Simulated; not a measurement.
## Molecular dynamics of CH$_{4}$F$_{2}$S (part 2 of 2)

CH$_{4}$F$_{2}$S; RKS PBE0-D4/def2-SVP.

Geometry of the input (Å):
```
S  -0.5818  -0.1252  -2.3534
H  -0.3986  -1.2409  -1.6301
H  0.6028  0.3745  -1.9681
F  1.1757  0.7251  0.7134
C  0.0174  0.2412  1.2217
F  0.0298  -1.1071  1.0952
H  -0.0304  0.4926  2.2842
H  -0.8148  0.6398  0.6371
```

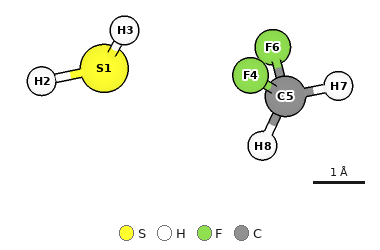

Fig. 1: The geometry at step 40 of the log (ball-and-stick view, seen at a tilt; atoms are numbered from 1 in the order of the input).

Trajectory as extended XYZ (Å, eV, eV/Å), 25 of the 81 frames kept, from step=0 to step=80:
```
8
Properties=species:S:1:pos:R:3:forces:R:3 step=0 time_fs=0.0 energy=-17352.44441 temperature=1500.0
S    -0.5818   -0.1252   -2.3534   -0.2032   0.0920  -0.1465
H    -0.3986   -1.2409   -1.6301    0.0361  -0.1504   0.1392
H     0.6028    0.3745   -1.9681    0.1759   0.0706   0.0943
F     1.1757    0.7251    0.7134   -0.2129  -0.0449   0.0647
C     0.0174    0.2412    1.2217    0.5848  -0.4345  -0.3359
F     0.0298   -1.1071    1.0952   -0.0453   0.2214   0.0095
H    -0.0304    0.4926    2.2842   -0.0637   0.1062   0.3222
H    -0.8148    0.6398    0.6371   -0.2717   0.1396  -0.1474
8
Properties=species:S:1:pos:R:3:forces:R:3 step=3 time_fs=3.0 energy=-17352.15421 temperature=1134.6
S    -0.5872   -0.1253   -2.3500    1.0912  -0.9595   0.7289
H    -0.2488   -1.3800   -1.8394   -0.5185   0.8883  -0.4272
H     0.6535    0.2910   -1.9331   -0.5705   0.0947  -0.2295
F     1.1851    0.7437    0.7171   -0.5775  -0.3916  -0.0873
C     0.0270    0.2391    1.2094    0.9169  -0.3502   1.2129
F     0.0149   -1.1192    1.0931   -0.2249   1.1321  -0.5096
H    -0.0564    0.4823    2.2629    0.6543  -0.1568   0.9785
H    -0.8268    0.7792    0.8416   -0.7710  -0.2570  -1.6668
8
Properties=species:S:1:pos:R:3:forces:R:3 step=7 time_fs=7.0 energy=-17351.87552 temperature=782.1
S    -0.5900   -0.1297   -2.3428    1.0783  -1.4975   0.3454
H    -0.1226   -1.4470   -2.1689   -0.8682   1.0501  -0.2611
H     0.6533    0.1987   -1.9127   -0.2082   0.4724  -0.0341
F     1.1935    0.7656    0.7212   -0.7439  -0.7422  -0.2427
C     0.0451    0.2360    1.2083   -1.3047   1.3303   2.6331
F    -0.0064   -1.1271    1.0866   -0.0908   1.6495  -0.8389
H    -0.0052    0.4422    2.3237    0.6948  -0.3858  -0.6591
H    -0.8873    0.8921    0.9165    1.4428  -1.8768  -0.9426
8
Properties=species:S:1:pos:R:3:forces:R:3 step=10 time_fs=10.0 energy=-17352.19060 temperature=1176.4
S    -0.5888   -0.1374   -2.3361   -0.0641  -0.4263  -0.1601
H    -0.1094   -1.3971   -2.4453   -0.4018  -0.1114  -0.0873
H     0.6285    0.1721   -1.9027    0.4663   0.5740   0.2984
F     1.1960    0.7782    0.7231   -0.6664  -0.7749  -0.3117
C     0.0504    0.2428    1.2278    0.6661  -0.4639   1.9441
F    -0.0229   -1.1245    1.0774    0.0994   1.5889  -0.7831
H     0.1012    0.3777    2.3283    0.0246   0.1482  -0.1463
H    -0.8187    0.8118    0.8703   -0.1243  -0.5346  -0.7541
8
Properties=species:S:1:pos:R:3:forces:R:3 step=13 time_fs=13.0 energy=-17352.20106 temperature=1193.8
S    -0.5874   -0.1464   -2.3297    0.0659   0.0619  -0.0423
H    -0.1317   -1.3483   -2.7305   -0.0656  -0.1015   0.0093
H     0.6349    0.1907   -1.8711   -0.0021   0.0890   0.0796
F     1.1954    0.7873    0.7236   -0.3876  -0.7088  -0.2567
C     0.0604    0.2462    1.2608    1.8228  -1.8041  -0.0631
F    -0.0389   -1.1149    1.0648    0.4951   1.0185  -0.4027
H     0.2100    0.3259    2.3249   -0.6268   0.6534   0.8910
H    -0.7632    0.6877    0.7580   -1.3017   0.7915  -0.2151
8
Properties=species:S:1:pos:R:3:forces:R:3 step=17 time_fs=17.0 energy=-17351.86369 temperature=766.2
S    -0.5849   -0.1588   -2.3216    0.4456  -0.6861  -0.5623
H    -0.1751   -1.2686   -3.0919   -0.0852   1.1917   0.9561
H     0.6366    0.2200   -1.8257   -0.3593  -0.4528  -0.3576
F     1.1922    0.7944    0.7228   -0.0770  -0.7779   0.0485
C     0.0878    0.2342    1.3014   -1.0069  -0.1809  -1.9012
F    -0.0563   -1.0955    1.0456    1.1226   0.0261   0.2623
H     0.2678    0.3373    2.4043   -0.9813   0.3858  -0.6048
H    -0.7958    0.6047    0.6333    0.9415   0.4941   2.1590
8
Properties=species:S:1:pos:R:3:forces:R:3 step=20 time_fs=20.0 energy=-17351.98109 temperature=910.0
S    -0.5819   -0.1699   -2.3171   -0.6069  -0.4490  -0.6472
H    -0.2143   -1.1067   -3.2804    0.2174   0.8035   0.9226
H     0.6085    0.2031   -1.8219    0.3953  -0.3111  -0.2464
F     1.1892    0.7956    0.7222    0.1060  -0.8445   0.1995
C     0.1027    0.2224    1.3173   -0.7546   0.4785  -1.0038
F    -0.0637   -1.0803    1.0322    1.3164  -0.6661   0.4568
H     0.2190    0.3871    2.4273   -0.4992  -0.1021  -0.8377
H    -0.7562    0.5970    0.7246   -0.1744   1.0908   1.1564
8
Properties=species:S:1:pos:R:3:forces:R:3 step=23 time_fs=23.0 energy=-17352.10194 temperature=1067.5
S    -0.5805   -0.1821   -2.3141   -1.2730   0.2484   0.3391
H    -0.2342   -0.8797   -3.3974    0.5706  -0.1139  -0.1754
H     0.6116    0.1599   -1.8393    0.7077  -0.1049  -0.1360
F     1.1866    0.7929    0.7225    0.1069  -0.8643   0.2316
C     0.1127    0.2135    1.3259   -0.2199   0.8000  -0.6779
F    -0.0652   -1.0680    1.0208    1.0388  -0.6647   0.2892
H     0.1306    0.4292    2.3910    0.4915  -0.4590   0.6791
H    -0.7379    0.6825    0.9081   -1.4226   1.1585  -0.5498
8
Properties=species:S:1:pos:R:3:forces:R:3 step=27 time_fs=27.0 energy=-17351.98143 temperature=915.0
S    -0.5829   -0.1977   -2.3089    0.4512  -0.0232  -0.2370
H    -0.1948   -0.5797   -3.5641   -0.0224   0.1737   0.4915
H     0.6863    0.0855   -1.8847   -0.4299  -0.1374  -0.2265
F     1.1838    0.7833    0.7245   -0.0974  -0.7632   0.2219
C     0.1174    0.2152    1.3296   -2.7939   3.1007   0.4188
F    -0.0604   -1.0556    1.0073    0.3709   0.0140  -0.0870
H     0.0863    0.4180    2.4207    1.2058  -0.8787   0.1259
H    -0.8246    0.8912    1.0970    1.3157  -1.4859  -0.7076
8
Properties=species:S:1:pos:R:3:forces:R:3 step=30 time_fs=30.0 energy=-17352.06972 temperature=1024.9
S    -0.5840   -0.2092   -2.3055    1.1340  -0.0763  -1.4442
H    -0.1601   -0.3455   -3.6519   -0.6137   0.1457   1.4142
H     0.7152    0.0170   -1.9387   -0.5208  -0.0708   0.0678
F     1.1813    0.7720    0.7272   -0.2365  -0.4123   0.1129
C     0.1006    0.2395    1.3344   -0.9840   1.5201   1.9477
F    -0.0545   -1.0466    0.9970   -0.1352   0.5794  -0.2798
H     0.1645    0.3296    2.4685    0.7642  -0.4701  -0.8964
H    -0.7945    0.9331    1.1693    0.5919  -1.2156  -0.9221
8
Properties=species:S:1:pos:R:3:forces:R:3 step=33 time_fs=33.0 energy=-17352.12546 temperature=1099.8
S    -0.5824   -0.2209   -2.3057    0.3580   0.0669  -1.2076
H    -0.1744   -0.1000   -3.6284   -0.6180  -0.0818   0.7786
H     0.7055   -0.0575   -1.9859    0.2613   0.0021   0.4948
F     1.1776    0.7589    0.7304   -0.3418   0.1433  -0.0768
C     0.0787    0.2729    1.3524    3.4904  -2.6192   1.7749
F    -0.0492   -1.0350    0.9853   -0.6344   0.8900  -0.3891
H     0.3049    0.2046    2.4488   -0.2178   0.4902  -0.4377
H    -0.7338    0.8885    1.1628   -2.2975   1.1085  -0.9371
8
Properties=species:S:1:pos:R:3:forces:R:3 step=37 time_fs=37.0 energy=-17351.98320 temperature=917.9
S    -0.5789   -0.2363   -2.3100    0.0604  -0.1173   0.3012
H    -0.2663    0.2242   -3.5205   -0.1368   0.1982  -0.5253
H     0.7234   -0.1591   -1.9861    0.0687  -0.0858   0.3242
F     1.1706    0.7429    0.7339   -0.1696   0.8288  -0.3228
C     0.0800    0.2935    1.3907    0.6168  -1.6134  -1.7049
F    -0.0467   -1.0136    0.9672   -0.8614   0.5888  -0.2271
H     0.4569    0.1086    2.3939   -0.9368   1.0740   1.1108
H    -0.8527    0.9064    1.0677    1.3586  -0.8732   1.0438
8
Properties=species:S:1:pos:R:3:forces:R:3 step=40 time_fs=40.0 energy=-17352.01182 temperature=952.2
S    -0.5759   -0.2481   -2.3131    0.6116   0.3730  -0.4301
H    -0.3551    0.4774   -3.4686   -0.0501  -0.4095   0.7006
H     0.7474   -0.2415   -1.9522   -0.5795   0.0470  -0.1653
F     1.1643    0.7349    0.7350    0.1155   1.0979  -0.3235
C     0.0907    0.2932    1.4095    0.2909  -1.6132  -1.4690
F    -0.0493   -0.9943    0.9524   -0.7293   0.2045   0.1867
H     0.4815    0.1389    2.4380   -1.1922   0.8886   0.2752
H    -0.8661    0.8683    1.0721    1.5331  -0.5884   1.2253
8
Properties=species:S:1:pos:R:3:forces:R:3 step=43 time_fs=43.0 energy=-17352.11097 temperature=1078.1
S    -0.5717   -0.2588   -2.3173   -0.0705   0.8046  -0.8781
H    -0.4465    0.6953   -3.3624    0.2347  -1.0724   1.2579
H     0.7288   -0.3191   -1.9299   -0.1888   0.2930  -0.2896
F     1.1586    0.7319    0.7346    0.4674   1.1542  -0.1758
C     0.1050    0.2807    1.4185    2.3960  -2.3061   0.3635
F    -0.0552   -0.9742    0.9384   -0.4798  -0.5038   0.5613
H     0.4089    0.2416    2.5057   -0.6487   0.0974  -0.6586
H    -0.7724    0.7929    1.1705   -1.7103   1.5331  -0.1806
8
Properties=species:S:1:pos:R:3:forces:R:3 step=47 time_fs=47.0 energy=-17352.00501 temperature=940.1
S    -0.5669   -0.2703   -2.3261   -1.2473  -0.3135  -0.0870
H    -0.5323    0.8585   -3.0733    0.5654  -0.1087   0.1912
H     0.6956   -0.3821   -1.9332    0.6533   0.4578  -0.0573
F     1.1546    0.7360    0.7331    0.8912   0.9423   0.1265
C     0.1425    0.2447    1.4321   -2.3487   1.9325  -0.3731
F    -0.0663   -0.9516    0.9237   -0.2764  -1.5255   0.7238
H     0.2519    0.3741    2.5277    0.9646  -1.1127   0.0208
H    -0.8086    0.8530    1.2847    0.7978  -0.2722  -0.5450
8
Properties=species:S:1:pos:R:3:forces:R:3 step=50 time_fs=50.0 energy=-17351.82184 temperature=713.9
S    -0.5667   -0.2794   -2.3333   -0.4275  -0.8712   0.2228
H    -0.5444    0.9574   -2.8218    0.4319   0.4965  -0.1036
H     0.7220   -0.3852   -1.9451   -0.0335   0.4131  -0.0975
F     1.1561    0.7441    0.7325    0.9206   0.6682   0.3726
C     0.1579    0.2286    1.4406   -3.4680   3.4664  -0.6198
F    -0.0763   -0.9422    0.9165   -0.2803  -1.8065   0.6182
H     0.2122    0.3753    2.5346    1.3362  -1.2861   0.1818
H    -0.8131    0.9085    1.3146    1.5206  -1.0805  -0.5746
8
Properties=species:S:1:pos:R:3:forces:R:3 step=53 time_fs=53.0 energy=-17352.12636 temperature=1090.8
S    -0.5677   -0.2903   -2.3401    0.4267   0.9587  -0.0825
H    -0.5208    1.0818   -2.5749    0.0660  -1.0417   0.1852
H     0.7474   -0.3544   -1.9650   -0.5228   0.1271  -0.0895
F     1.1617    0.7553    0.7336    0.7892   0.4218   0.5032
C     0.1502    0.2357    1.4449   -0.5174   1.3417  -0.1877
F    -0.0875   -0.9409    0.9121   -0.3122  -1.4280   0.4598
H     0.2825    0.2701    2.5528    0.8717  -0.7596  -0.3678
H    -0.7049    0.8845    1.2966   -0.8011   0.3799  -0.4206
8
Properties=species:S:1:pos:R:3:forces:R:3 step=57 time_fs=57.0 energy=-17352.14026 temperature=1109.5
S    -0.5675   -0.3006   -2.3492    0.1247   1.8257   0.1055
H    -0.4860    1.1077   -2.2311   -0.3921  -1.4206  -0.2194
H     0.7268   -0.3027   -1.9996    0.2429  -0.3604   0.1258
F     1.1744    0.7731    0.7385    0.2789   0.1930   0.4089
C     0.1388    0.2554    1.4492    1.3731  -0.8877  -0.4539
F    -0.1048   -0.9483    0.9093   -0.4103  -0.3040   0.1269
H     0.4695    0.0517    2.5166   -0.5610   0.7814  -0.7787
H    -0.6914    0.9231    1.2252   -0.6563   0.1726   0.6847
8
Properties=species:S:1:pos:R:3:forces:R:3 step=60 time_fs=60.0 energy=-17351.89958 temperature=812.1
S    -0.5667   -0.3030   -2.3559    0.0342   0.4517   0.0556
H    -0.4945    0.9934   -1.9882   -0.5176   0.1460  -0.1027
H     0.7245   -0.2952   -2.0165    0.4691  -0.5605   0.0555
F     1.1857    0.7876    0.7443   -0.2354   0.1476   0.1425
C     0.1419    0.2633    1.4489   -0.0049  -0.3286  -1.8018
F    -0.1199   -0.9561    0.9080   -0.4722   0.3596  -0.1941
H     0.5709   -0.0517    2.4213   -0.8327   1.2446   0.5279
H    -0.7706    0.9888    1.2230    1.5596  -1.4604   1.3172
8
Properties=species:S:1:pos:R:3:forces:R:3 step=63 time_fs=63.0 energy=-17352.02838 temperature=970.0
S    -0.5657   -0.3040   -2.3624    0.6890  -0.0068   0.0909
H    -0.5463    0.8831   -1.7524   -0.4330   0.4687   0.1171
H     0.7554   -0.3338   -2.0302   -0.2584  -0.4305  -0.2126
F     1.1960    0.8028    0.7507   -0.5654   0.1555  -0.2738
C     0.1462    0.2679    1.4367    1.1333  -1.5210  -1.2144
F    -0.1371   -0.9624    0.9059   -0.3722   0.7693  -0.3707
H     0.6039   -0.0531    2.3681   -0.6177   0.9490   1.2863
H    -0.7358    0.9452    1.3254    0.4245  -0.3841   0.5771
8
Properties=species:S:1:pos:R:3:forces:R:3 step=67 time_fs=67.0 energy=-17352.11703 temperature=1081.7
S    -0.5617   -0.3043   -2.3701    0.2813   1.1678   1.0551
H    -0.6658    0.7615   -1.4471    0.0698  -1.1119  -1.0264
H     0.7621   -0.4363   -2.0737   -0.3524  -0.0220  -0.0781
F     1.2055    0.8241    0.7572   -0.8222  -0.0998  -0.6041
C     0.1691    0.2540    1.4110    1.8285  -1.8864   1.7958
F    -0.1623   -0.9650    0.9006    0.2023   1.0925  -0.2150
H     0.5663    0.0610    2.4363   -0.2635   0.0065  -0.2061
H    -0.6909    0.8815    1.5228   -0.9438   0.8534  -0.7212
8
Properties=species:S:1:pos:R:3:forces:R:3 step=70 time_fs=70.0 energy=-17351.90803 temperature=821.7
S    -0.5576   -0.3014   -2.3729   -0.7190   0.7530   0.6035
H    -0.7539    0.5798   -1.3044    0.3795  -0.7989  -0.9522
H     0.7342   -0.5201   -2.1151    0.3279   0.0768   0.2703
F     1.2084    0.8395    0.7590   -0.7091  -0.5029  -0.6076
C     0.2010    0.2282    1.4043   -1.7002   1.2564   3.1192
F    -0.1804   -0.9614    0.8954    0.7140   0.8782  -0.0804
H     0.5098    0.1558    2.4863    0.3718  -0.8703  -0.7419
H    -0.7398    0.9085    1.6066    1.3352  -0.7922  -1.6108
8
Properties=species:S:1:pos:R:3:forces:R:3 step=73 time_fs=73.0 energy=-17351.95499 temperature=878.7
S    -0.5553   -0.2966   -2.3745   -0.4241  -0.2650  -0.9501
H    -0.8125    0.3342   -1.2337    0.2427   0.1558   0.4690
H     0.7282   -0.5977   -2.1349    0.1615   0.1219   0.3833
F     1.2081    0.8527    0.7582   -0.5261  -0.8816  -0.3687
C     0.2223    0.2101    1.4184   -2.0286   1.9722   1.5480
F    -0.1953   -0.9538    0.8898    1.0074   0.4476   0.0037
H     0.4848    0.1791    2.4827    0.8843  -1.2187   0.1430
H    -0.6928    0.8810    1.5604    0.6829  -0.3322  -1.2282
8
Properties=species:S:1:pos:R:3:forces:R:3 step=77 time_fs=77.0 energy=-17352.09710 temperature=1058.4
S    -0.5535   -0.2910   -2.3799    0.1896   0.0073   0.0621
H    -0.8587    0.0131   -1.0911    0.2558  -0.2127  -0.3560
H     0.7283   -0.6831   -2.1148   -0.4865   0.1882   0.1382
F     1.2043    0.8638    0.7547   -0.0200  -1.2583   0.1110
C     0.2334    0.2041    1.4521    0.3149   0.4696  -0.3925
F    -0.2079   -0.9410    0.8824    1.1427  -0.1216   0.0472
H     0.5577    0.0606    2.4947    0.1626  -0.3762  -0.1213
H    -0.5980    0.8443    1.3620   -1.5592   1.3036   0.5113
8
Properties=species:S:1:pos:R:3:forces:R:3 step=80 time_fs=80.0 energy=-17351.89878 temperature=808.6
S    -0.5518   -0.2870   -2.3843   -0.2802   0.0808   1.5332
H    -0.8699   -0.2386   -1.0046    0.2782  -0.1321  -1.6647
H     0.6894   -0.7299   -2.0832   -0.0504   0.0311  -0.0561
F     1.2010    0.8657    0.7525    0.1948  -1.3647   0.4192
C     0.2405    0.2063    1.4747   -1.3381   1.5827  -1.3168
F    -0.2115   -0.9316    0.8771    1.0529  -0.1652   0.0703
H     0.6379   -0.0739    2.4996   -0.6108   0.6315  -0.8447
H    -0.6396    0.9133    1.2519    0.7536  -0.6641   1.8595
```

Summary:

```json
{"quantity": "outcome", "value": "finished"}
{"quantity": "mean temperature over the second half", "value": "964 K"}
{"quantity": "trajectory", "value": "80 steps, 80 fs"}
{"quantity": "ensemble", "value": "nve"}
{"quantity": "temperature in the input", "value": "1500 K"}
{"quantity": "time step", "value": "1.0 fs"}
{"quantity": "potential energy (last step)", "value": "−17351.8988 eV"}
{"quantity": "mean-field energy (last step)", "value": "−17351.8202 eV"}
{"quantity": "dispersion energy (last step)", "value": "−0.0786 eV"}
{"quantity": "SCF solution under orbital rotations (last step)", "value": "stable"}
{"quantity": "largest force (length of the vector) (last step)", "value": "2.456 eV/Å"}
{"quantity": "dipole moment (last step)", "value": "3.10 D"}
{"quantity": "hardware", "value": "4 threads of Arm Neoverse V1, 23 GiB of memory available, shared host"}
{"quantity": "wall time", "value": "64 s (CPU time 3.9 min)"}
{"quantity": "peak memory", "value": "0.46 GiB"}
```

Notes:

So short a trajectory is not equilibrated.
